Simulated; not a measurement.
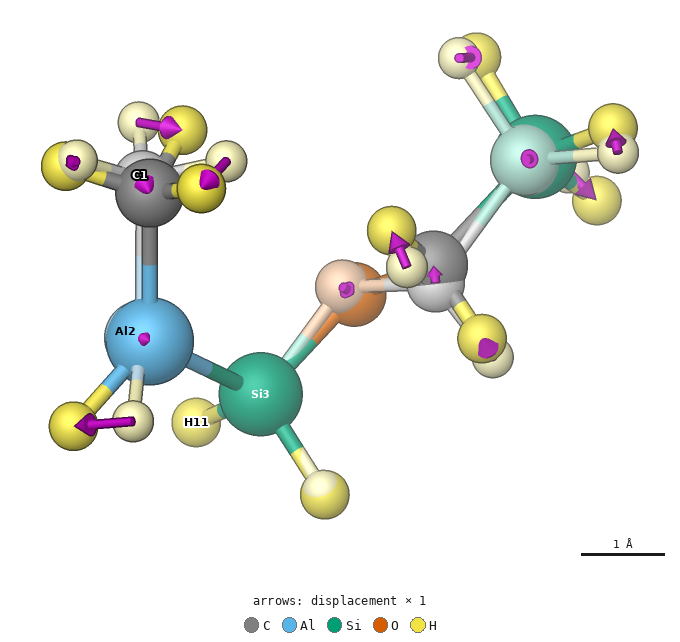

A relaxation of C$_{2}$H$_{11}$AlOSi$_{2}$. The starting structure is drawn faded, the final one solid; purple arrows show the displacements, at their true length. The two geometries are superimposed by the best rigid fit.

The picture is a ball-and-stick view, seen at a tilt.

The run prepares the start of a later molecular dynamics calculation, from a guessed geometry.

Theory: UKS PBE/STO-3G. Settings: collinear spin; force threshold 0.02 eV/Å; at most 40 steps.

> Atoms of which element are displaced furthest, and by how much?

Hydrogen: up to 0.86 Å, against 0.36 Å for carbon.

> What did the optimiser do to the structure, and how much energy did it gain?

Over 18 geometry steps the energy falls by 0.921 eV. Largest force component: 4.6 eV/Å at the start, 0.018 eV/Å at the end. The forces were under the threshold at step 13 (counted from 0), but the run went on from there. The largest move after the best rigid fit is that of an H atom, 0.86 Å. By element the largest moves are H 0.86 Å, C 0.36 Å, Si 0.28 Å, O 0.24 Å, Al 0.15 Å. Near-neighbour distances that change, for instance: O–Si 1.658 → 1.762 Å, Al–H 1.583 → 1.518 Å, Al–Si 2.384 → 2.319 Å, C–H 1.160 → 1.106 Å. Bond angles that change, for instance: Al–Si–O 107.2° → 116.9°, O–Si–H 114.5° → 107.6°, O–Si–H 108.9° → 102.1°. Among other motions, groups turn about O–Si by about 20°. Cost: 2.4 min on 1 thread of Intel(R) Xeon(R) Platinum 8259CL CPU @ 2.50GHz (Skylake/Cascade Lake), on a shared host, peak memory 0.22 GiB.

Limits of the set-up: STO-3G is a minimal basis, so the numbers are rough.
